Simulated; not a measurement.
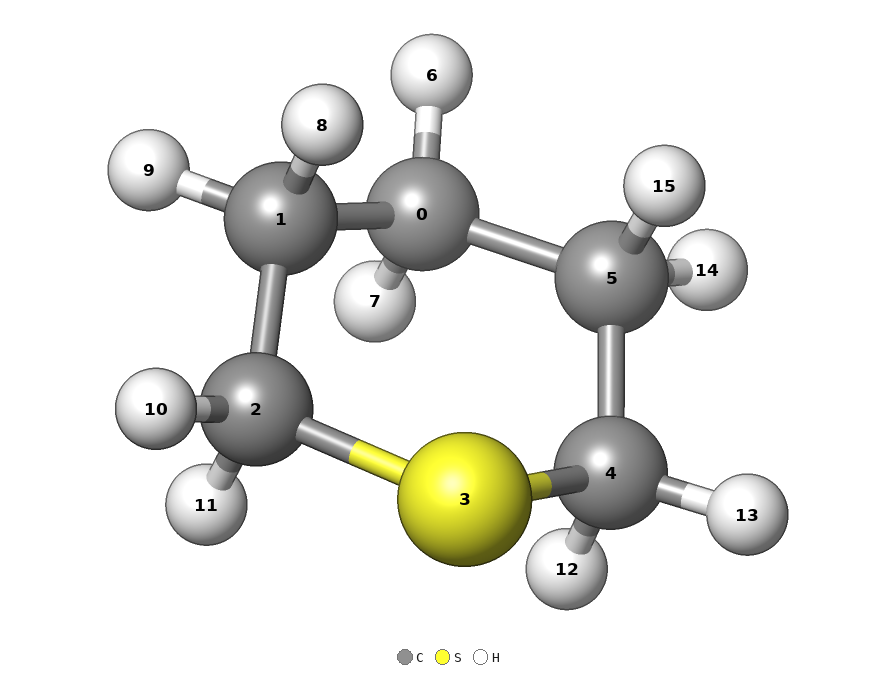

Starting geometry of the run. Atoms are numbered from 0, in the order of the input.

Input:

```yaml
crystal:
  periodic: [false, false, false]
  atoms:
    - {symbol: C, position_ang: [-0.398712, -0.017851, 1.126236]}
    - {symbol: C, position_ang: [1.071851, -0.296195, 0.844991]}
    - {symbol: C, position_ang: [1.296803, -0.907941, -0.526362]}
    - {symbol: S, position_ang: [0.739511, 0.163564, -1.867543]}
    - {symbol: C, position_ang: [-0.957029, 0.410402, -1.303372]}
    - {symbol: C, position_ang: [-1.031387, 0.934060, 0.119898]}
    - {symbol: H, position_ang: [-0.506849, 0.391630, 2.134665]}
    - {symbol: H, position_ang: [-0.950764, -0.966631, 1.117763]}
    - {symbol: H, position_ang: [1.644075, 0.634639, 0.917475]}
    - {symbol: H, position_ang: [1.467432, -0.976884, 1.607180]}
    - {symbol: H, position_ang: [2.358560, -1.083457, -0.711807]}
    - {symbol: H, position_ang: [0.786396, -1.874001, -0.606035]}
    - {symbol: H, position_ang: [-1.504680, -0.533873, -1.395886]}
    - {symbol: H, position_ang: [-1.401759, 1.116082, -2.008179]}
    - {symbol: H, position_ang: [-2.082082, 1.099345, 0.383484]}
    - {symbol: H, position_ang: [-0.531357, 1.907122, 0.167495]}
basis:
  gaussian: {orbitals: def2-SVP}
hamiltonian: {xc: {name: PBE}, dispersion: d3bj}
md: {timestep: 1 fs, n_steps: 20, ensemble: nvt_langevin, temperature: 1000, initial_velocities: maxwell_boltzmann, friction: 0.01, seed: 365}
```

It was started with:

```sh
dft run in.yaml --threads 2 --pin off --events-out ev --progress --plain --max-ram 32768MiB --backend cpu
```

Result (its end):

```
mean field -16163.22598959 eV, -593.9875992895 hartree, gradient 2.8e-5 eV, S^2 0.000000; 1 other end points of the search recorded, 0 dependent functions left out
the calculation of the forces begins
reference -16163.22602390 eV, -593.9876005501 hartree; 28, 28 occupied and 110, 110 virtual orbitals, 1575 factors
md step    20: t =    20.00 fs  T =   607.5 K  F+E_penalty+E_count = -16163.63474511 eV  E_kin = 1.256469 eV  (32 SCF iters, 3 dispersion substeps)
Total energy: -16163.63477942 eV, -594.0026220384 hartree
Atom 0 at    -0.367315     0.127109     1.335231 Å, force    -0.594185    -1.749844    -2.384228 eV/Å
Atom 1 at     1.083524    -0.200316     0.984028 Å, force    -0.736345     0.057269    -2.395684 eV/Å
Atom 2 at     1.368841    -0.813514    -0.449698 Å, force     1.858319     2.015703    -0.302979 eV/Å
Atom 3 at     0.772796     0.165232    -2.023381 Å, force    -0.377775    -1.093008     2.419717 eV/Å
Atom 4 at    -1.016079     0.242005    -1.380275 Å, force     2.426414     2.320086     1.259650 eV/Å
Atom 5 at    -1.091492     0.801192     0.111584 Å, force     2.424575     1.387853    -0.462782 eV/Å
Atom 6 at    -0.436994     0.767459     2.166809 Å, force     0.215172     1.746774     1.442525 eV/Å
Atom 7 at    -0.903803    -0.733335     1.767665 Å, force    -0.266342    -0.725856    -0.542967 eV/Å
Atom 8 at     1.581867     0.740142     0.992286 Å, force     0.932360     1.523835    -0.163764 eV/Å
Atom 9 at     1.628585    -0.767058     1.703194 Å, force     0.410602    -1.165690     1.134849 eV/Å
Atom 10 at     2.492628    -0.932837    -0.629170 Å, force    -0.693285     0.768147     0.365962 eV/Å
Atom 11 at     1.151472    -1.839906    -0.551681 Å, force    -1.475085    -1.924964    -0.159568 eV/Å
Atom 12 at    -1.418113    -0.745619    -1.428643 Å, force    -0.874353    -1.108105    -0.421201 eV/Å
Atom 13 at    -1.375250     1.025914    -2.084926 Å, force    -0.764278    -0.554621     0.252803 eV/Å
Atom 14 at    -2.108328     0.994888     0.271160 Å, force    -2.492368    -0.183501     0.758416 eV/Å
Atom 15 at    -0.725638     1.906074     0.190087 Å, force     0.006573    -1.314078    -0.800747 eV/Å
Dipole moment:    -0.156187    -0.066020     0.341094 e Å
```

The calculation finished and met its thresholds.

Timing: the run behind this (16 atoms in its input) took 53 s (wall time) on 2 threads of AMD EPYC 7R13. The host was shared with other jobs. The program was a development build.
